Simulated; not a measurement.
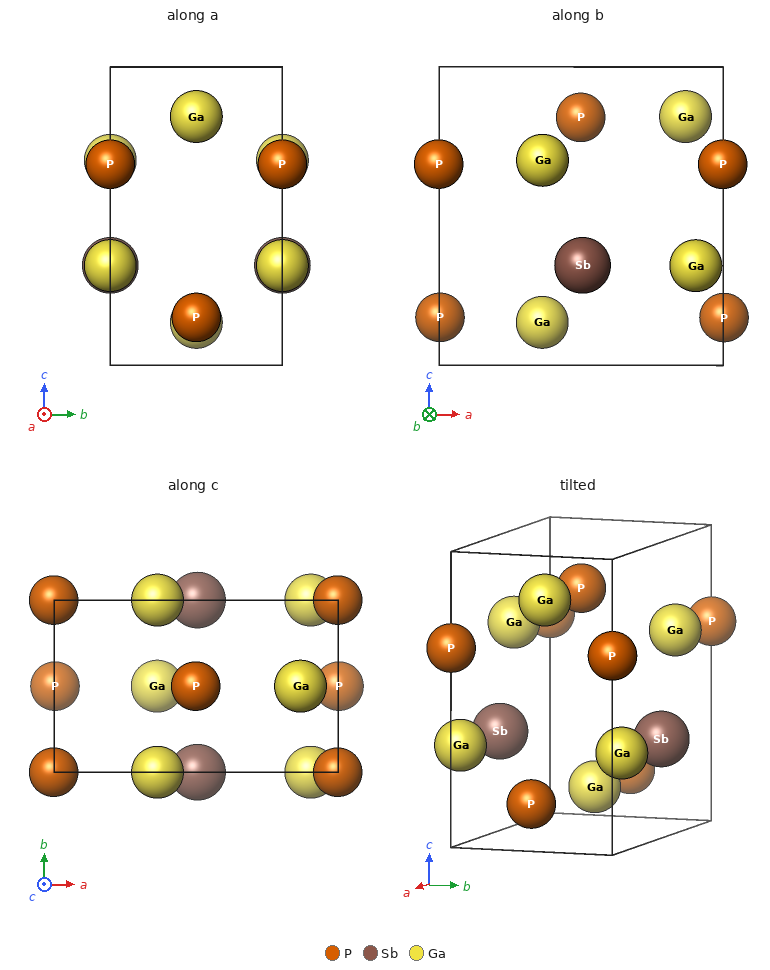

Structure drawing (spheres-only), viewed along the a axis, along the b axis, along the c axis and slightly off an axis. The wireframe shows the conventional unit cell.

Lattice parameters: a = 6.535 Å, b = 3.960 Å, c = 6.865 Å, α = 90.00°, β = 90.04°, γ = 90.00°. Put a along x and b in the xy plane.

Give the atomic positions as a POSCAR file, with free fractional coordinates to two decimals.

Answer.
```
P Sb Ga
1.0
     6.535    0.000    0.000
     0.000    3.960    0.000
    -0.005    0.000    6.865
P Sb Ga
3 1 4
Direct
  0.00 0.00 0.67
  0.00 0.50 0.16
  0.50 0.50 0.83
  0.50 0.00 0.34
  0.36 0.00 0.69
  0.36 0.50 0.14
  0.87 0.50 0.83
  0.90 0.00 0.33
```

Origin of the cell: a structure type filled with these elements by a generator (whether the compound takes this form wasn't checked). Earlier steps of the study, as a rule a relaxation of our own, may have changed the cell and positions, so they can lie some per cent off the listed ones. A calculation with the program used it as input.
